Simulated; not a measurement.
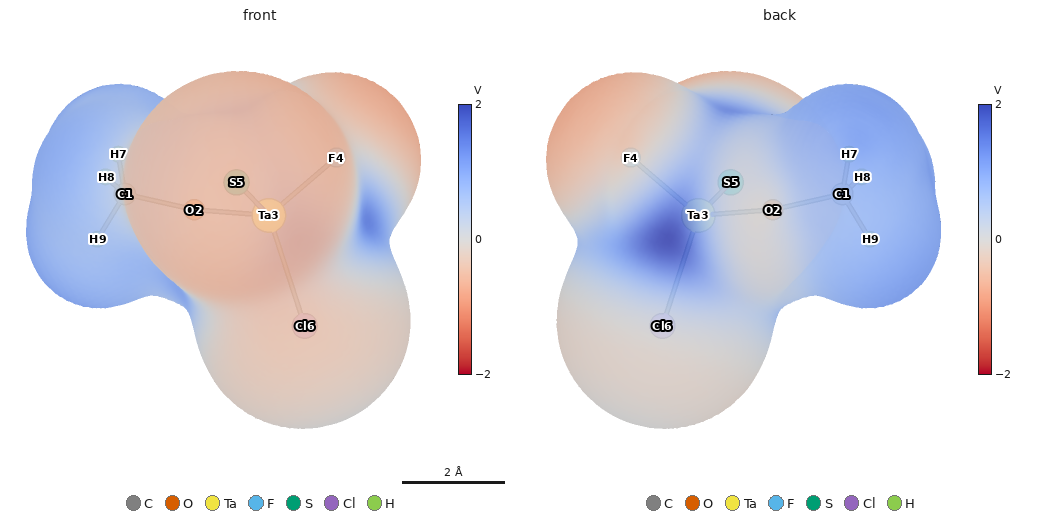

Figure 1: CH$_{3}$ClFOSTa (SMILES C[O][Ta]([F])(=[S])[Cl]). The electrostatic potential painted on the density surface at 0.001 e/bohr³, seen from the front and from behind; red is negative and blue positive.

Geometry: PBE0-D4/def2-TZVP; core potentials replace the inner electrons of Ta.

Theory: RKS PBE0-D4/def2-TZVPP.

```xyz
9

C    -0.8117   -0.7411    1.1992
O     0.0830   -0.5923    0.1226
Ta    0.7668    0.5436   -1.1647
F     0.4235   -0.1719   -2.8560
S    -0.2670    2.4230   -0.9532
Cl    3.0109    0.8475   -0.7953
H    -1.5039   -1.5551    0.9762
H    -1.3678    0.1864    1.3542
H    -0.2454   -0.9863    2.0998
```

### Which sites attract a positive test charge, and which a negative one?

A positive charge is drawn to the negative regions and a negative charge to the positive ones. The most negative region (about −0.7 V) lies over F4, the most positive (about +1.7 V) over Ta3.

Run time: the PBE0-D4/def2-TZVPP single point behind this (9 atoms in its input) took 6 s (wall time) on one NVIDIA H100 GPU, with 2 threads of AMD EPYC 7R13. The host and GPU were shared, and the program was a development build.
